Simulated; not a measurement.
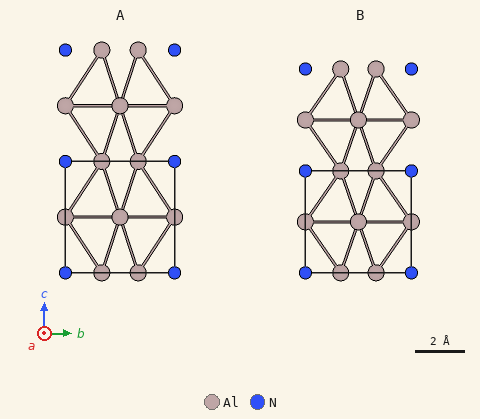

Two geometries of crystalline Al5N (a generated structure, set up in P6/mmm) (coarse preliminary run), drawn at one scale. One is the start of a relaxation, the other its converged end. A ball-and-stick model of the cell of the calculation, repeated 1 × 1 × 2 with one cell outlined, seen along the a axis.

Theory: DFT PBE, scalar-relativistic, plane waves, PAW. Settings: plane-wave cutoff 420 eV; k-point mesh 6 × 6 × 4; occupations gaussian; smearing width 0.1 eV; collinear spin; cell and atoms relaxed; force threshold 0.04 eV/Å; at most 70 steps.

Question: Which one is relaxed?

Answer: Structure A is the relaxed one. After 4 accepted moves (6 points after the start) the energy has fallen by 101 meV per atom. All forces vanish by symmetry, so only the cell relaxes. Pressure: 12.06 GPa at the start and 0.00 GPa at the end. At 2 points the geometry stayed and the basis and grid were re-selected for the new cell (energy shift of 4.5 meV per atom at most each time). The atoms keep their places relative to the cell (all moves are under 0.005 Å). The volume changes by +15.9 %, with a = b 5.075 → 5.227 Å (+3.0 %), c 4.225 → 4.618 Å (+9.3 %). Among the contacts that change: Al–Al 2.571 → 2.758 Å, Al–Al 2.538 → 2.614 Å. Among the angles between lasting bonds that change: Al–Al–Al 110.5° → 113.7°, Al–Al–Al 59.1° → 56.6°. The space group stays P6/mmm (No. 191). The run took 43 s on 1 thread of Intel(R) Xeon(R) Processor @ 2.70GHz, on a shared host, peak memory 0.41 GiB.

Limits of the set-up: the k-point mesh may be coarse for a cell with partly filled bands.
